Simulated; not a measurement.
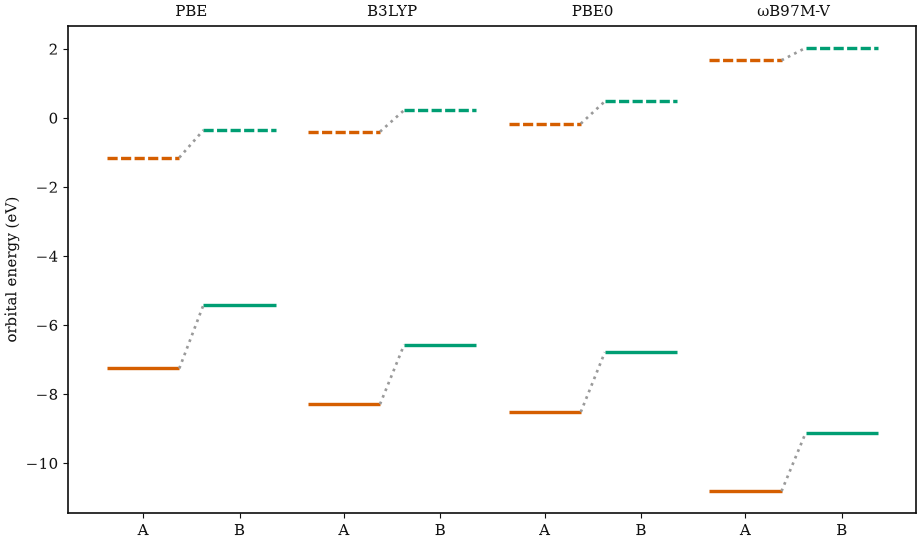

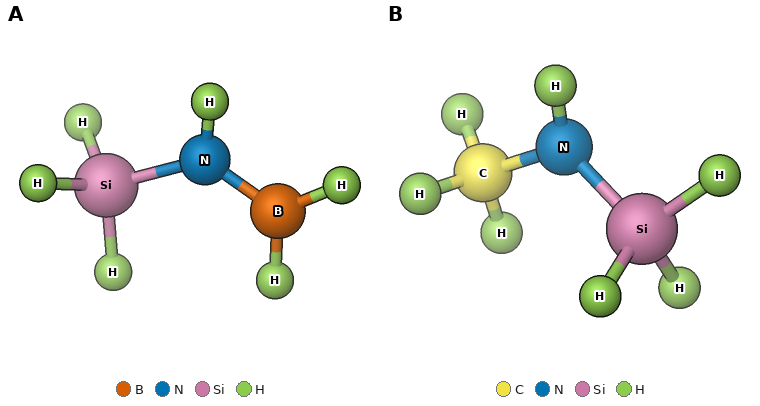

One change: A, BSiNH₆ (SMILES BN[SiH3]), becomes B, CH₇NSi (SMILES CN[SiH3]). BH₂ on N is replaced by CH₃. HOMO (solid) and LUMO (dashed) computed in def2-TZVPP at PBE0-D4/def2-TZVP geometries, both minima by their frequencies, gas phase. Empty levels above zero depend strongly on the basis.

Question: What does the change do to HOMO and LUMO?

Answer: PBE: the HOMO rises by 1.83 eV, the LUMO rises by 0.79 eV, and the separation goes from 6.11 to 5.07 eV. B3LYP: the HOMO rises by 1.72 eV, the LUMO rises by 0.62 eV, and the separation goes from 7.89 to 6.79 eV. PBE0: the HOMO rises by 1.73 eV, the LUMO rises by 0.65 eV, and the separation goes from 8.35 to 7.27 eV. ωB97M-V: the HOMO rises by 1.69 eV, the LUMO rises by 0.36 eV, and the separation goes from 12.48 to 11.15 eV.

Question: Do the functionals agree on the effect?

Answer: They agree on the direction for both levels; the HOMO shift lies between 1.69 and 1.83 eV and the LUMO shift between 0.36 and 0.79 eV, while the separations themselves differ by up to 6.4 eV between functionals.
